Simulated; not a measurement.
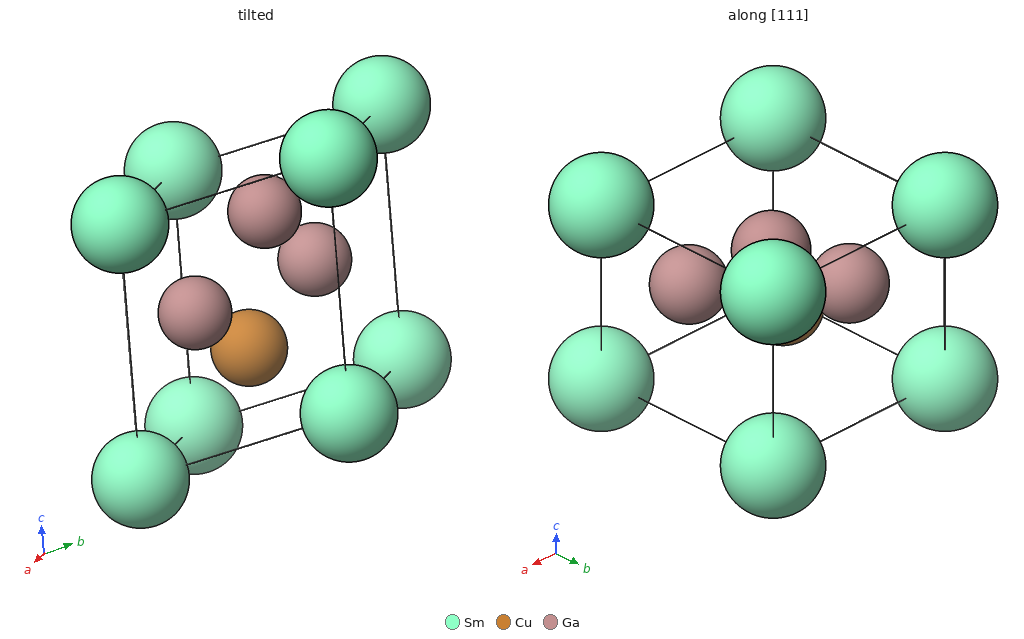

Structure drawing (spheres-only), viewed slightly off an axis and along [111]. The wireframe shows the unit cell. Cell: a = 4.164 Å, b = 4.356 Å, c = 5.668 Å, α = 70.51°, β = 73.46°, γ = 91.11°.

Characterise what is shown.

This is SmGa3Cu. The cell has no symmetry but its translations (space group P1). The cell has 5 atoms, namely 1 Sm, 3 Ga, 1 Cu.

About the cell: it is a known structure type with the cell strained and the atoms shaken on purpose, and it is unrelaxed. It was the input of a calculation with the program.

Run time: the run behind this (5 atoms in its input) needed 5.2 min of wall time on one thread (processor not recorded). The program was a development build.
